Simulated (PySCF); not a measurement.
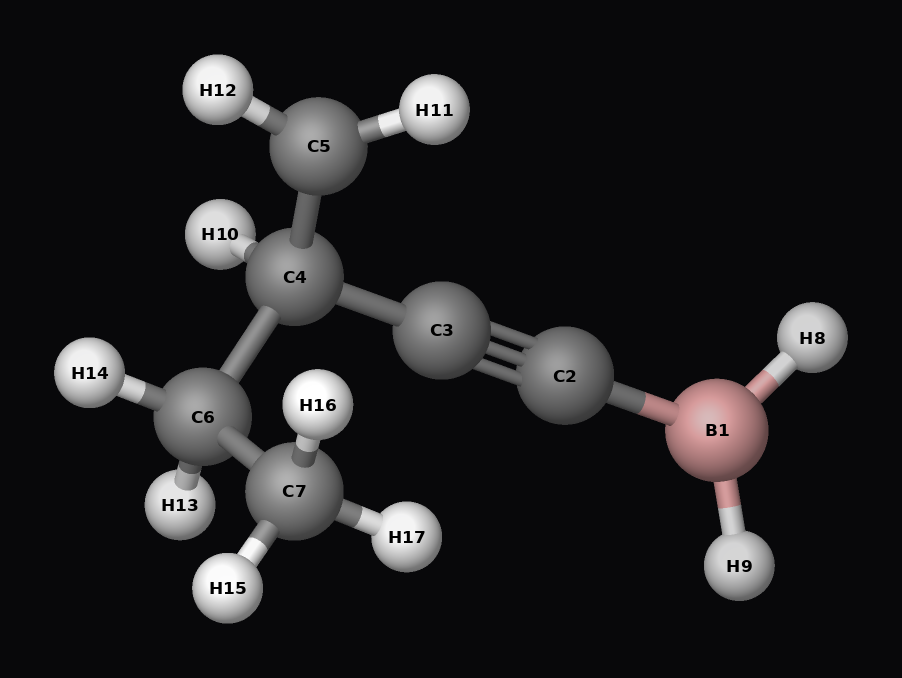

State: neutral, doublet. The computed structure is the end point of a GFN2-xTB optimisation. No frequency run is at hand to confirm it as a minimum. Level of theory: UKS B3LYP, pcH-1 on B C H, non-relativistic (PySCF 2.14.0).

Give the isotropic hyperfine couplings (Fermi-contact term alone) of B1, C2, C3, C4, C5, C6, C7, H8, H9, H10, H11, H12, H13, H14, H15, H16, H17.

```csv
atom,isotope,a_iso (MHz)
B1,11B,0.3
C2,13C,−0.6
C3,13C,2.3
C4,13C,−34.3
C5,13C,91.2
C6,13C,57.7
C7,13C,2.2
H8,1H,−0.6
H9,1H,−0.6
H10,1H,101.6
H11,1H,−66.6
H12,1H,−63.6
H13,1H,4.1
H14,1H,−2.9
H15,1H,−1.0
H16,1H,1.1
H17,1H,0.8
```

The geometry is semi-empirical. Around B such bond lengths and angles can be off by a tenth of an ångström or more and by several degrees, and values that hang on the shape move with them.

Time and hardware: the PySCF run behind this (17 atoms in its input) took 49 s of wall time on one thread of Arm Neoverse V2, with a peak memory of 1 GiB. The host was shared, so the time is rough.
